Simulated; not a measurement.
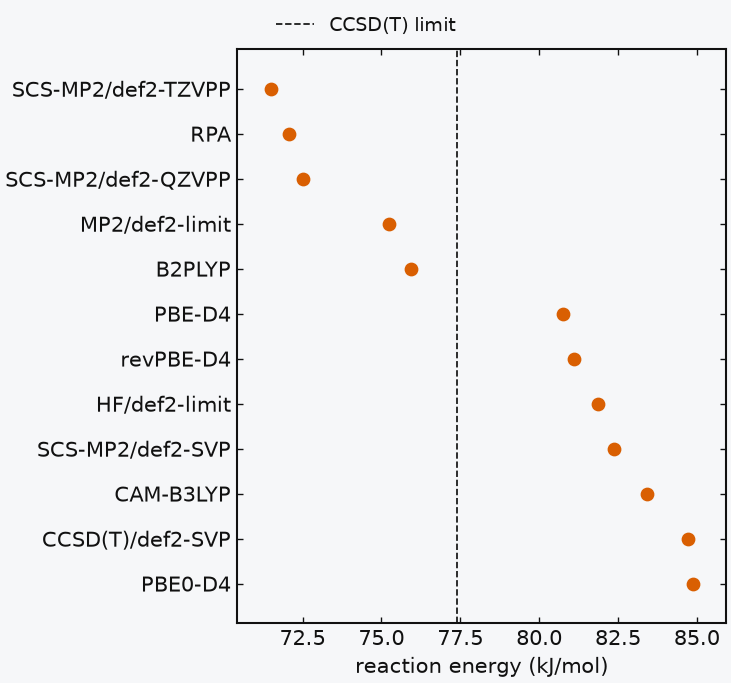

Electronic reaction energy of GaH₂SF ([F][GaH][SH]) + C₂H₆BClO₂ (COB(Cl)OC) → CH₄FGaOS (C[O][Ga]([F])[SH]) + CH₄BClO (COBCl) (SMILES in brackets) at several levels (functionals in def2-TZVPP unless a basis is named), isolated molecules at PBE0-D4 triple-zeta geometries, minima by their frequencies, no zero-point or thermal terms. The line is frozen-core CCSD(T) at the basis limit (MP2 extrapolated from triple and quadruple zeta, plus CCSD(T) less MP2 in a smaller set). RPA and B2PLYP hold a correlation term that converges slowly with the basis, so part of the distance to the limit is basis error. No dispersion term is added to B2PLYP and CAM-B3LYP. The distance of SCS-MP2/def2-TZVPP, SCS-MP2/def2-QZVPP, SCS-MP2/def2-SVP and CCSD(T)/def2-SVP to the limit includes basis error.

What do zero-point energy and temperature add?

Zero-point change 1.2 kJ/mol; at 298.15 K and 1 bar the CCSD(T) limit plus thermal terms gives an enthalpy of reaction of 80.0 and a free energy of 77.4 kJ/mol (harmonic PBE0-D4 modes, ideal gas).

What range do the values span, the line included?

From 71.5 kJ/mol (SCS-MP2/def2-TZVPP) to 84.9 kJ/mol (PBE0-D4).

Note: no scalar relativity up to krypton; outer-core shells are correlated without core-valence functions, which makes the correlated values less sure; one conformer of each flexible molecule.
